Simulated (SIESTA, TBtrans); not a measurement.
# Transport through 13 atomic layers of ZnS(001), S-terminated, between Pt(100) leads (relaxed at zero bias, lead layers held), part 2 of 3

Which level of theory is enough for the transmission of 13 atomic layers of ZnS(001), S-terminated, between Pt(100) leads (relaxed at zero bias, lead layers held)? The current runs along the third cell vector; the first and last atoms are layers of the leads.

SIESTA 5.4.2 and TBtrans 5.4.2; PBE, numerical atomic orbitals (DZP), PseudoDojo norm-conserving files converted to PSML; other levels are named step by step (the session's first sound run).

So far. Step 2 (Relaxing the channel): The path lists 5 of the run's 6 geometries; the energy of the last one is missing from the table. From the first geometry to the last the energy changes by -0.197 eV. Step 3 (The electrode): SIESTA lists orbital radii in bohr. The longest on the lead's atoms, 6.39 bohr, is 3.38 Å, so two such orbitals overlap up to 6.77 Å; the nearest atoms of layers two apart are 10.12 Å apart. The projectors of the pseudopotentials let the Hamiltonian reach a little farther than the overlap.

## (4) Self-consistent junction, 0 V, case PBE, DZP, periodic

This step: PBE, numerical atomic orbitals (DZP), PseudoDojo norm-conserving files converted to PSML; periodic run of the junction (SIESTA 5.4.2).

System of this step: 13 atomic layers of ZnS(001), S-terminated, between Pt(100) leads as built, then relaxed. The cell holds 39 atoms: 26 Pt, 7 S and 6 Zn. Cell: a = 3.970 Å, b = 3.970 Å, c = 42.733 Å, α = 90.0°, β = 90.0°, γ = 90.0°. Regions: left electrode layer, 8 atoms (8 Pt); scattering region, 23 atoms (10 Pt, 7 S and 6 Zn); right electrode layer, 8 atoms (8 Pt). The structure's axis is c.

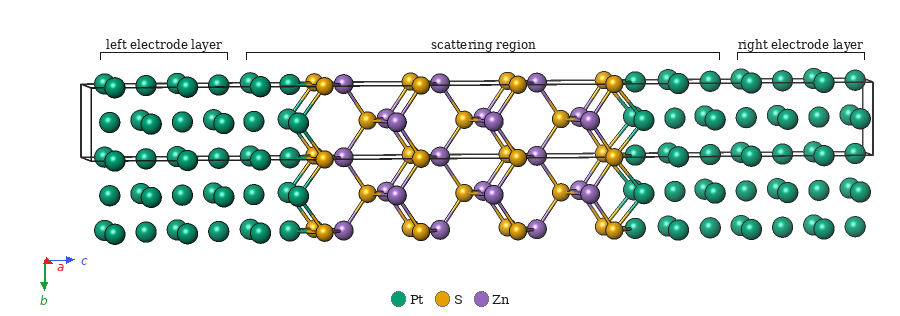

The cell of this step (platinum teal, sulfur orange, zinc purple). 1×2×1 cells are drawn. Some periodic images of atoms are drawn too.

The junction runs as a periodic cell, and its Hamiltonian is saved for the transmission.

DEV.fdf

```
SystemLabel DEV
NumberOfAtoms 39
NumberOfSpecies 3
%block ChemicalSpeciesLabel
  1 78 Pt
  2 16 S
  3 30 Zn
%endblock ChemicalSpeciesLabel
LatticeConstant 1.0 Ang
%block LatticeVectors
  3.970000 0.000000 0.000000
  0.000000 3.970000 0.000000
  0.000000 0.000000 42.732621
%endblock LatticeVectors
AtomicCoordinatesFormat Ang
%block AtomicCoordinatesAndAtomicSpecies
  0.000000 0.000000 0.992500 1
  1.985000 1.985000 0.992500 1
  1.985000 0.000000 2.977500 1
  0.000000 1.985000 2.977500 1
  0.000000 0.000000 4.962500 1
  1.985000 1.985000 4.962500 1
  1.985000 0.000000 6.947500 1
  0.000000 1.985000 6.947500 1
  0.000000 -0.000000 8.953928 1
  1.985000 1.985000 8.868537 1
  1.985000 -0.000000 10.838986 1
  0.000000 1.985000 11.028533 1
  -0.000000 -0.000000 12.457603 2
  1.985000 -0.000000 13.779743 3
  1.985000 1.985000 15.088622 2
  -0.000000 1.985000 16.406206 3
  -0.000000 0.000000 17.725629 2
  1.985000 0.000000 19.049772 3
  1.985000 1.985000 20.374450 2
  -0.000000 1.985000 21.700635 3
  -0.000000 0.000000 23.023116 2
  1.985000 0.000000 24.342329 3
  1.985000 1.985000 25.659221 2
  -0.000000 1.985000 26.968586 3
  -0.000000 -0.000000 28.290153 2
  1.985000 0.000000 29.720705 1
  -0.000000 1.985000 29.907138 1
  -0.000000 0.000000 31.798194 1
  1.985000 1.985000 31.884226 1
  1.985000 -0.000000 33.818717 1
  -0.000000 1.985000 33.805601 1
  0.000000 0.000000 35.785121 1
  1.985000 1.985000 35.785121 1
  1.985000 0.000000 37.770121 1
  0.000000 1.985000 37.770121 1
  0.000000 0.000000 39.755121 1
  1.985000 1.985000 39.755121 1
  1.985000 0.000000 41.740121 1
  0.000000 1.985000 41.740121 1
%endblock AtomicCoordinatesAndAtomicSpecies
XC.Functional GGA
XC.Authors PBE
PAO.BasisSize DZP
PAO.EnergyShift 0.01 Ry
PAO.SplitNorm 0.15
Mesh.Cutoff 300 Ry
ElectronicTemperature 300 K
Spin non-polarized
MaxSCFIterations 200
SCF.MustConverge true
SCF.DM.Tolerance 0.0001
SCF.H.Tolerance 0.001 eV
SCF.Mixer.Method Pulay
SCF.Mixer.Weight 0.05
SCF.Mixer.History 10
WriteMullikenPop 1
%block kgrid.MonkhorstPack
  8 0 0 0.0
  0 8 0 0.0
  0 0 2 0.0
%endblock kgrid.MonkhorstPack
%block TS.Elecs
  Left
  Right
%endblock TS.Elecs
%block TS.Elec.Left
  HS ELEC.TSHS
  DM-init bulk
  chemical-potential Left
  semi-inf-direction -A3
  electrode-position 1
  bulk true
  Eta 0.0001 eV
  Out-of-core false
  tbt.Out-of-core false
%endblock TS.Elec.Left
%block TS.Elec.Right
  HS ELEC.TSHS
  DM-init bulk
  chemical-potential Right
  semi-inf-direction +A3
  electrode-position end -1
  bulk true
  Eta 0.0001 eV
  Out-of-core false
  tbt.Out-of-core false
%endblock TS.Elec.Right
%block TS.ChemPots
  Left
  Right
%endblock TS.ChemPots
%block TS.ChemPot.Left
  mu V/2
  contour.eq
    begin
      C-Left
      T-Left
    end
%endblock TS.ChemPot.Left
%block TS.Contour.C-Left
  part circle
  from -150.0 eV + V/2 to -10 kT + V/2
  points 40
  method g-legendre
%endblock TS.Contour.C-Left
%block TS.Contour.T-Left
  part tail
  from prev to inf
  points 10
  method g-fermi
%endblock TS.Contour.T-Left
%block TS.ChemPot.Right
  mu -V/2
  contour.eq
    begin
      C-Right
      T-Right
    end
%endblock TS.ChemPot.Right
%block TS.Contour.C-Right
  part circle
  from -150.0 eV - V/2 to -10 kT - V/2
  points 40
  method g-legendre
%endblock TS.Contour.C-Right
%block TS.Contour.T-Right
  part tail
  from prev to inf
  points 10
  method g-fermi
%endblock TS.Contour.T-Right
TS.Elecs.Neglect.Principal true
TS.Contours.Eq.Pole 2.5 eV
%block TS.Contours.nEq
  neq
%endblock TS.Contours.nEq
%block TS.Contour.nEq.neq
  part line
  from -|V|/2 - 5 kT to |V|/2 + 5 kT
  delta 0.02 eV
  method mid-rule
%endblock TS.Contour.nEq.neq
Diag.ParallelOverK true
SaveElectrostaticPotential true
DM.UseSaveDM true
SolutionMethod diagon
TS.HS.Save true
```

Launch:

```bash
$ OMP_NUM_THREADS=1 mpirun -n 4 siesta DEV.fdf > periodic.scf0.out
```

What it wrote:

```text
[set-up: chosen lines alone; mixer, timer, moment and ruler lines and repeats of a warning are left out throughout]
                           *  WELCOME TO SIESTA  *
reinit: Reading from file DEV.fdf
reinit: System Label: DEV
Semicore shell(s) with  8 electrons included in the valence for Pt
Semicore shell(s) with  8 electrons included in the valence for Zn
# WARNING: This information might be incomplete!
siesta: System type = bulk
initatomlists: Number of atoms, orbitals, and projectors:     39   699  1066
redata: Spin configuration                          = none
redata: Mesh Cutoff                                 =   300.0000 Ry
redata: Max. number of SCF Iter                     =      200
Total number of electrons:   630.000000
siesta: k-grid: Number of k-points = 77
Attempting to read DM from file... Failed...
InitMesh: MESH = 48 x 48 x 450 = 1036800
InitMesh: Mesh cutoff (required, used) =   300.000   306.484 Ry
[...]
iscf     Eharris(eV)        E_KS(eV)     FreeEng(eV)     dDmax    Ef(eV) dHmax(eV)
   scf:    1  -127915.225619  -128354.575442  -128354.679583  1.085790  0.408401 58.649360
   scf:    2  -103193.443952  -120359.108114  -120359.230545  0.825805 -0.052942648.486223
   scf:    3  -129949.258090  -128326.671824  -128326.771821  0.756974  0.081733 85.502458
   scf:    4  -128169.126481  -128407.178270  -128407.283526  0.268464 -0.026374 60.990942
   scf:    5  -128231.754672  -128417.321129  -128417.427121  0.152368 -0.059687 63.862867
   scf:    6  -128480.030033  -128495.433006  -128495.539284  0.223749 -0.289993 34.884471
   scf:    7  -128552.048215  -128556.410132  -128556.509580  0.330972 -1.160448 26.020770
   scf:    8  -128560.443149  -128567.450921  -128567.548998  0.084711 -1.305627 21.836467
   scf:    9  -128587.659240  -128580.857142  -128580.959296  0.154985 -1.807841 13.716795
   scf:   10  -128588.316622  -128585.521182  -128585.627192  0.098083 -1.975409  9.844564
   scf:   11  -128586.460730  -128586.540569  -128586.648396  0.022518 -1.987064  6.653090
   scf:   12  -128587.084957  -128586.905625  -128587.013869  0.009757 -1.955923  5.479036
   scf:   13  -128587.521313  -128587.724001  -128587.833899  0.054870 -1.906043  3.595755
   scf:   14  -128587.013564  -128587.688475  -128587.800660  0.037527 -1.939487  2.629203
   scf:   15  -128588.115129  -128587.969850  -128588.081715  0.022306 -1.922287  0.751109
   scf:   16  -128587.982388  -128587.996019  -128588.107687  0.006794 -1.919440  0.610311
   scf:   17  -128587.998795  -128588.000275  -128588.112159  0.004024 -1.919312  0.174262
   scf:   18  -128588.004885  -128588.002855  -128588.114756  0.001287 -1.918916  0.089410
   scf:   19  -128588.007721  -128588.005913  -128588.117808  0.002392 -1.917078  0.204754
   scf:   20  -128588.002566  -128588.005503  -128588.117399  0.000718 -1.918032  0.206938
   scf:   21  -128588.012295  -128588.009723  -128588.121604  0.003013 -1.913671  0.045740
   scf:   22  -128588.010222  -128588.010003  -128588.121891  0.000637 -1.913809  0.055694
   scf:   23  -128588.010256  -128588.010154  -128588.122062  0.000585 -1.914024  0.060012
   scf:   24  -128588.010693  -128588.010498  -128588.122444  0.001203 -1.915374  0.041321
   scf:   25  -128588.010565  -128588.010569  -128588.122554  0.000780 -1.916096  0.039369
   scf:   26  -128588.010642  -128588.010617  -128588.122621  0.000625 -1.917279  0.025181
   scf:   27  -128588.010636  -128588.010635  -128588.122651  0.000468 -1.918473  0.017865
   scf:   28  -128588.010619  -128588.010630  -128588.122665  0.000389 -1.919879  0.015938
   scf:   29  -128588.010596  -128588.010616  -128588.122672  0.000355 -1.921254  0.017878
   scf:   30  -128588.010583  -128588.010603  -128588.122675  0.000198 -1.922151  0.013657
   scf:   31  -128588.010569  -128588.010595  -128588.122668  0.000083 -1.922150  0.023902
   scf:   32  -128588.010564  -128588.010588  -128588.122680  0.000280 -1.923266  0.009205
   scf:   33  -128588.010579  -128588.010586  -128588.122683  0.000126 -1.923486  0.011060
   scf:   34  -128588.010583  -128588.010586  -128588.122688  0.000176 -1.923733  0.008048
   scf:   35  -128588.010585  -128588.010587  -128588.122690  0.000081 -1.923659  0.002588
   scf:   36  -128588.010581  -128588.010584  -128588.122691  0.000095 -1.923898  0.001476
   scf:   37  -128588.010579  -128588.010582  -128588.122692  0.000094 -1.923989  0.001252
   scf:   38  -128588.010581  -128588.010581  -128588.122692  0.000011 -1.924009  0.000755
SCF Convergence by DM+H criterion
max |DM_out - DM_in|         :     0.0000112806
max |H_out - H_in|      (eV) :     0.0007549117
SCF cycle converged after 38 iterations
[...]
siesta: E_KS(eV) =          -128588.0106
[...]
Max    0.290503    constrained
[...]
siesta: Final energy (eV):
siesta:  Band Struct. =  -20738.024541
siesta:       Kinetic =   42226.233079
siesta:       Hartree =  180613.381582
siesta:         Edftu =       0.000000
siesta:       Eso     =       0.000000
siesta:    Ext. field =       0.000000
siesta:         Exch. =  -19818.823496
siesta:         Corr. =   -1265.853578
siesta:     Bulk bias =       0.000000
siesta:   Exch.-corr. =  -21084.677074
siesta:  Ion-electron = -407421.340857
siesta:       Ion-ion =   77078.392688
siesta:       Ekinion =       0.000000
siesta: D3 dispersion =       0.000000
siesta:         Total = -128588.010581
siesta:         Fermi =      -1.924009
[...]
WARNING: BASIS_ENTHALPY and BASIS_HARRIS_ENTHALPY files are deprecated. They will be removed in future releases.
[...]
Job completed
Job completed
```

Run time: 16 min. Hardware: 4 MPI ranks of Arm Neoverse V2, shared host; peak memory 1.5 GiB.

This step gave:

* free energy: -128588.1227 eV
* Fermi energy: -1.924 eV
* orbitals: 699
* lead step: -0.01246 eV

This run is periodic; the leads' self-energies come in only at the next step. Counted from each run's Fermi level, the end layer's on-site energies lie 0.012 eV from those of the bulk electrode, a small step on average.

## (5) Transmission at zero bias, case PBE, DZP, periodic

This step: PBE, numerical atomic orbitals (DZP), PseudoDojo norm-conserving files converted to PSML; Hamiltonian of the periodic cell between leads' self-energies (TBtrans 5.4.2).

With the Hamiltonian fixed, the transmission follows on an energy grid along the real axis; no further self-consistency is needed.

TBT.fdf

```
TS.Voltage 0 eV
TBT.HS DEV.TSHS
%block TBT.k
  14 0 0 0.0
  0 14 0 0.0
  0 0 1 0.0
%endblock TBT.k
%block TBT.Contour.line
  from -1.02 eV to 1.02 eV
  delta 0.04 eV
  method mid-rule
%endblock TBT.Contour.line
TBT.T.Bulk true
TBT.DOS.Gf true
TBT.T.Eig 0
TBT.Elecs.Eta 0.0001 eV
%include DEV.fdf
```

Launch:

```bash
$ OMP_NUM_THREADS=1 mpirun -n 4 tbtrans TBT.fdf > periodic.tbt0.out
```

What it wrote:

```text
[set-up: chosen lines alone; mixer, timer, moment and ruler lines and repeats of a warning are left out throughout]
                           *  WELCOME TO TBtrans  *
reinit: Reading from file TBT.fdf
reinit: System Label: DEV
tbt: Number of transport k-points = 100
tbt: Electronic temperature (reference)             =  300.0000 K
tbt: No applied bias
tbt:           >> Electrodes <<
tbt: >> Left
tbt:   Chemical shift                               =    0.000000 eV
tbt:   Electronic temperature                       =  300.000000 K
tbt:   Electrode self-energy imaginary Eta          =  0.1000E-03 eV
tbt: >> Right
tbt:   Chemical shift                               =    0.000000 eV
tbt:   Electronic temperature                       =  300.000000 K
tbt:   Electrode self-energy imaginary Eta          =  0.1000E-03 eV
ts:              >> TBtrans contour <<
 Left principal cell is perfect!
 Right principal cell is perfect!
Region (23): [A]-device
  [ 9 -- 31 ]
  [ 1 -- 8 ]
  [ 9 -- 14 ]
  [ 32 -- 39 ]
  [ 25 -- 31 ]
Region (5): [TRI] device region
tbt: [memory] sum of electrode and sparse: 12.707 MB
tbt: Estimated file size of DEV.TBT.nc: 13.668 MB
[...]
Currents (ensure entire Fermi function window):
Left -> Right, V [V] / I [A]:  0.00000     V /  0.00000     A
Left -> Right, V [V] / P [W]:  0.00000     V /  0.00000     W
```

Wall time 7.4 min (4 MPI ranks); peak memory 0.24 GiB.

This step gave:

| Property | Result |
| --- | --- |
| transmission at the Fermi level | 0.001033 |
| open channels of the lead | 4.118 |
| conductance | 0.001098 G₀ |
| conductance per area | 5.40e11 S/m² |
| thermopower | -41.99 μV/K |

One spin. The transmission by energy, zero at the Fermi level:

```
energy (eV)  transmission
     -1.000        3.2e-4
     -0.880        3.1e-4
     -0.760        3.2e-4
     -0.640        3.3e-4
     -0.520        3.6e-4
     -0.400        4.1e-4
     -0.280        4.8e-4
     -0.160        6.0e-4
     -0.040        8.2e-4
      0.000       0.00103
      0.040       0.00127
      0.160       0.00256
      0.240        0.0115
      0.280       0.00398
      0.400       0.00217
      0.520       0.00523
      0.640        0.0106
      0.760        0.0184
      0.880        0.0290
      1.000        0.0362
```

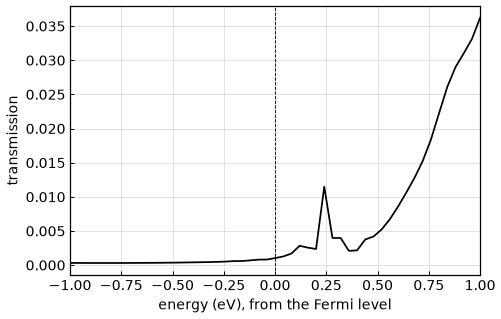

Transmission against energy.

At the mean Fermi level; k in fractions of b1, b2. Transmission by k, the first 40 of 100 rows:

```
      k1       k2    weight         t
 -0.4286        0    0.0102   5.44e-5
 -0.3571        0    0.0102   4.60e-5
 -0.2857        0    0.0102   1.73e-4
 -0.2143        0    0.0102   2.07e-4
 -0.1429        0    0.0102    0.0053
-0.07143        0    0.0102     0.028
       0        0  0.005102   0.03686
     0.5        0  0.005102   5.63e-5
 -0.4286  0.07143    0.0102   5.62e-5
 -0.3571  0.07143    0.0102   5.59e-5
 -0.2857  0.07143    0.0102   3.78e-5
 -0.2143  0.07143    0.0102   3.51e-4
 -0.1429  0.07143    0.0102   4.55e-4
-0.07143  0.07143    0.0102  0.005147
       0  0.07143    0.0102   0.02839
 0.07143  0.07143    0.0102  0.005147
  0.1429  0.07143    0.0102   4.55e-4
  0.2143  0.07143    0.0102   3.51e-4
  0.2857  0.07143    0.0102   3.78e-5
  0.3571  0.07143    0.0102   5.59e-5
  0.4286  0.07143    0.0102   5.62e-5
     0.5  0.07143    0.0102   3.10e-5
 -0.4286   0.1429    0.0102   2.38e-6
 -0.3571   0.1429    0.0102   9.16e-7
 -0.2857   0.1429    0.0102   1.79e-6
 -0.2143   0.1429    0.0102   2.04e-5
 -0.1429   0.1429    0.0102   1.05e-5
-0.07143   0.1429    0.0102   4.44e-4
       0   0.1429    0.0102   0.00497
 0.07143   0.1429    0.0102   4.44e-4
  0.1429   0.1429    0.0102   1.05e-5
  0.2143   0.1429    0.0102   2.04e-5
  0.2857   0.1429    0.0102   1.79e-6
  0.3571   0.1429    0.0102   9.16e-7
  0.4286   0.1429    0.0102   2.38e-6
     0.5   0.1429    0.0102   4.53e-6
 -0.4286   0.2143    0.0102   1.51e-5
 -0.3571   0.2143    0.0102   5.97e-6
 -0.2857   0.2143    0.0102   9.47e-6
 -0.2143   0.2143    0.0102   2.33e-5
```

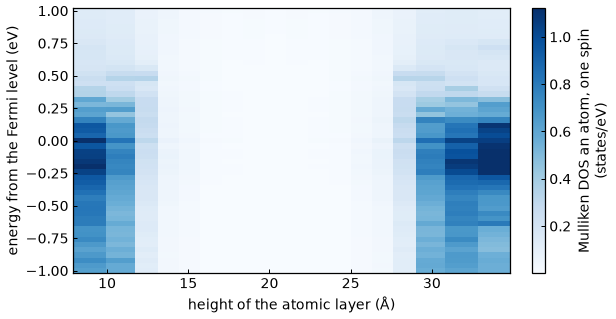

Mulliken DOS an atom, one spin over height of the atomic layer and energy from the Fermi level.

One spin. Table of open channels of the lead by energy, zero at the Fermi level:

```
energy (eV)  open channels of the lead
     -1.000                       3.94
     -0.880                       3.98
     -0.760                       3.92
     -0.640                       4.12
     -0.520                       4.26
     -0.400                       4.26
     -0.280                       4.67
     -0.160                       4.99
     -0.040                       4.44
      0.000                       4.12
      0.040                       3.74
      0.160                       2.80
      0.280                       2.37
      0.400                       1.86
      0.520                       1.58
      0.640                       1.70
      0.760                       1.74
      0.880                       1.70
      1.000                       1.70
```

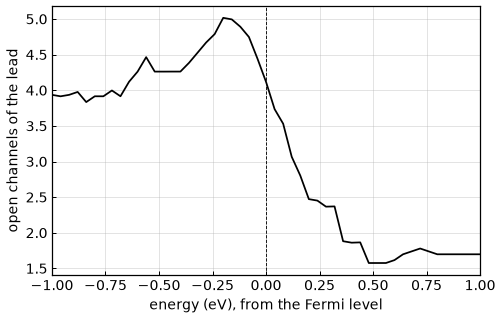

Open channels of the lead, plotted against energy.

One spin; device region. Table of density of states, device by energy, zero at the Fermi level; read off at these points:

```
energy (eV)  density of states, device (states/eV)
     -1.000                                   6.28
     -0.880                                   6.27
     -0.760                                   6.53
     -0.640                                   7.50
     -0.520                                   7.04
     -0.400                                   7.66
     -0.280                                   8.78
     -0.160                                   10.6
     -0.040                                   9.42
      0.000                                   10.7
      0.040                                   8.82
      0.160                                   8.02
      0.240                                   6.82
      0.280                                   5.87
      0.400                                   3.43
      0.480                                   3.55
      0.520                                   3.00
      0.640                                   2.07
      0.760                                   2.00
      0.880                                   1.74
      1.000                                   1.72
```

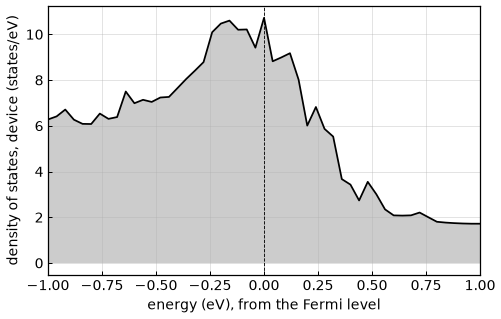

Density of states, device against energy.

The conductance is 0.00110 G0. The thermopower is negative, since T(E) rises through the Fermi level. By hand: With G0 = 2e²/h = 77.48 µS, G = 0.00110 × 77.48 µS = 0.0851 µS, a resistance of 11.8 MΩ a cell. Mott's formula S = −(π²k²T/3e) d ln T/dE has the factor 7.33 µV/K × eV at 300 K; T(−0.05 eV) = 8.20e-4 and T(+0.05 eV) = 0.001376 give a slope of 5.18 per eV and S ≈ -38.0 µV/K, against -42.0 from the full integral. Per area that is a resistance of 1.85 Ω µm². The largest transmission lies at normal incidence, 0.037.

[end of part 2 of 3]

[Logs are printed without paths, hosts, clocks, repeated set-up lines and the standing remarks that a program may print on its own settings, such as how far it seeks lower states.]

[Hosts, paths, dates, database ids (printed as entryN), source tags and the programs' standing remarks are cut or masked in the printed files.]

[The hand estimate by Mott's formula is printed only where it lies within 25 % of the full integral.]
